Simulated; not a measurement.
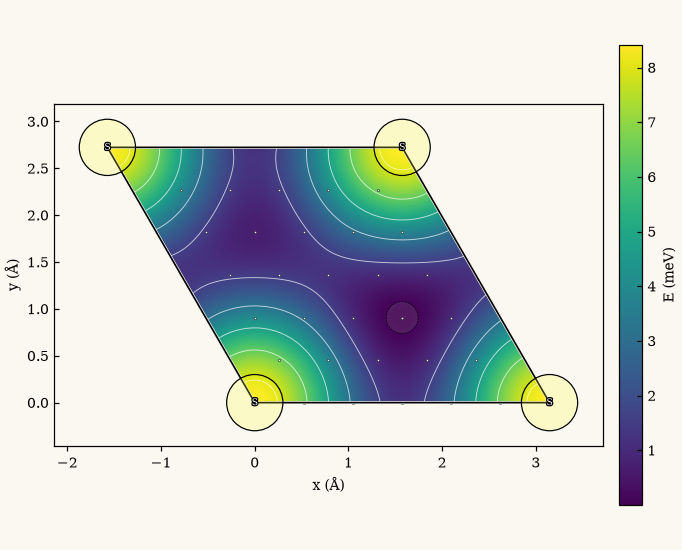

N₂ on a two-dimensional sheet of VS₂ of the 1T type (3 atoms of substrate and one adsorbate in a 1 × 1 cell). N2 is moved over the surface cell at a fixed height above a rigid substrate; the origin of the map has the adsorbate above S2; the height is held at 3.70 Å. Places are given modulo a cell vector. The map is drawn in real space over the plane of the surface. The grid has 6 × 6 points; 10 points were computed and 26 follow by symmetry. All energies are given in meV relative to the lowest grid point. With one adsorbate in each 1 × 1 cell, its nearest image is 3.1 Å away, so neighbouring adsorbates interact. At a fixed height the lowest place need not be the adsorption site. This map comes from DFT PBE+D3(BJ), scalar-relativistic, plane waves, PAW. Settings: cutoff 420 eV, k-mesh 9×9×1, gaussian smearing 0.1 eV, spin-polarised.

Drawn: a smooth colour map with a few white contour lines, dots at the grid points, labelled circles for the atoms of the top layer and small ones for the second layer, the outline of one cell of the plane. Between grid points the surface is interpolated.

The lowest grid point is at a threefold hollow over a second-layer V atom, (4/6, 2/6) of the cell vectors. There is a further well near a threefold hollow over a third-layer S atom, (2/6, 4/6) of the cell vectors (0.7 meV above the lowest at that grid point). The highest grid point, the top site over a surface S atom, (0/6, 0/6) of the cell vectors, lies 8.4 meV above the lowest. On the interpolated surface the easiest way out of the lowest well to the well at a threefold hollow over a third-layer S atom, (2/6, 4/6) of the cell vectors passes a barrier of about 1.3 meV.

The scan is repeated with another setting: the height is held at 3.10 Å; all else is set up alike.

Question: What will the new map look like?

Answer: The lowest place stays at a threefold hollow over a second-layer V atom, (4/6, 2/6) of the cell vectors. The span from the lowest to the highest grid point grows from 8.4 to 71.8 meV. The easiest pass out of the lowest well goes from about 1.3 to about 8.3 meV on the interpolated surfaces. Higher wells of the new map: a threefold hollow over a third-layer S atom, (2/6, 4/6) of the cell vectors, 3.1 meV up (that grid point lay 0.7 meV up before).

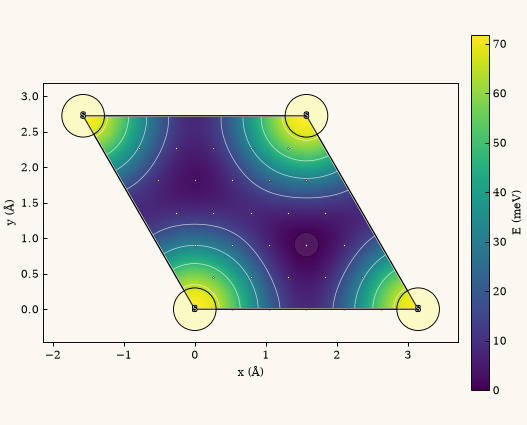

The map after the change, on a colour scale of its own. The picture shows a smooth colour map with a few white contour lines, dots at the grid points, labelled circles for the atoms of the top layer and small ones for the second layer, the outline of one cell of the plane. Between grid points the surface is interpolated.

Run times: of two timed runs behind this (inputs of 5 atoms), the shorter took 2.2 min of wall time and the longer 2.3 min, on one thread of AMD EPYC 9R45 (Zen 5). Launch command: `dft run input.yaml --threads 1 --pin off --max-ram 3072MiB --backend cpu --events-out ev --progress --plain --runs-dir out`. The hosts were shared, and the program was a development build.
